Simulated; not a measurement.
Single-point calculation, with input and output: MoSe

System: MoSe (I4/mmm, 4 atoms in the cell).
Method: DFT, PBE, plane waves, PAW.

The structure was built on a prototype by a generator; it need not be a known phase.

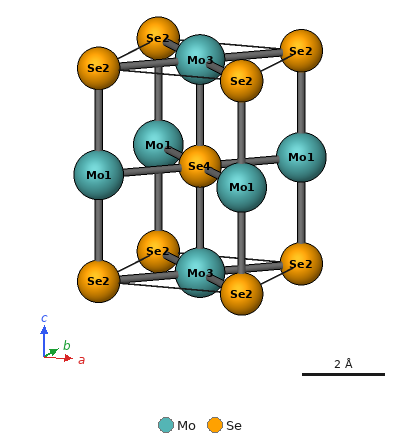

The structure (ball-and-stick view of the reduced cell, seen slightly off an axis; atoms are numbered from 1 in the order of the input). An atom can appear more than once, as a periodic image. Near neighbours in the periodic cell (some may lie outside the picture): Mo has 6 Se at 2.67 to 2.68 Å; Se has 6 Mo at 2.67 to 2.68 Å.

### Outcome

```tsv
quantity	value
outcome	refused by the program
space group (tolerance 0.01 Å)	I4/mmm (139)
hardware	2 threads of Arm Neoverse V1, 24 GiB of memory available, shared host
```

### What went wrong

The input was spoiled on purpose: too few bands (`scf.n_extra_bands` and `scf.occupations`). Smearing needs empty bands above the Fermi level. The program refused the input: “inconsistent input (scf.n_extra_bands, scf.occupations.method): n_bands = 30 leaves no empty band above the 30 bands per channel that the deck's 60 electrons occupy, and the occupations search for the Fermi level (a smearing at a finite width, or tetrahedra): a level found among occupied bands alone can fill a metal as an insulator …”

### Input file
```yaml
crystal:
  lattice:
    - [-2.512998849951e-11, 2.6825441072, 2.6825441073]
    - [5.337343304975, 2.68254410725, 2.6825441073]
    - [5.33734330495, 5.36508821455, 1.00000041386e-10]
  atoms:
    - { symbol: Mo, position: [0.5, 0.5, 0.0], spin: 3.0 }
    - { symbol: Se, position: [0.0, 0.0, 0.0] }
    - { symbol: Mo, position: [0.5, 0.5, 0.5], spin: -3.0 }
    - { symbol: Se, position: [0.0, 0.0, 0.5] }
basis:
  ecutwfc: 420
  ecutrho_ratio: 4
kpoints:
  mp_grid: { grid: [12, 12, 6] }
hamiltonian:
  xc: pbe
scf:
  occupations: { method: fermi_dirac, width: 0.3 }
  n_extra_bands: 0
  max_iter: 60
output:
  forces: true
  stress: true
magnetization:
  spin_polarized: true
```

Launched with:
```bash
dft run input.yaml --threads 2 --pin off --max-ram 2662MiB --backend cpu --events-out ev --progress --plain --runs-dir out
```

### The program's output
```
Error: inconsistent input (scf.n_extra_bands, scf.occupations.method): n_bands = 30 leaves no empty band above the 30 bands per channel that the deck's 60 electrons occupy, and the occupations search for the Fermi level (a smearing at a finite width, or tetrahedra): a level found among occupied bands alone can fill a metal as an insulator; raise scf.n_extra_bands until at least 31 bands are solved (omitted, it auto-derives to 43) (see scf.n_extra_bands in the input reference)
```

Run time: the run behind this (4 atoms in its input) lasted 0.06 s of wall time on 2 threads of Arm Neoverse V1. The machine was shared with other jobs. The program was a development build.
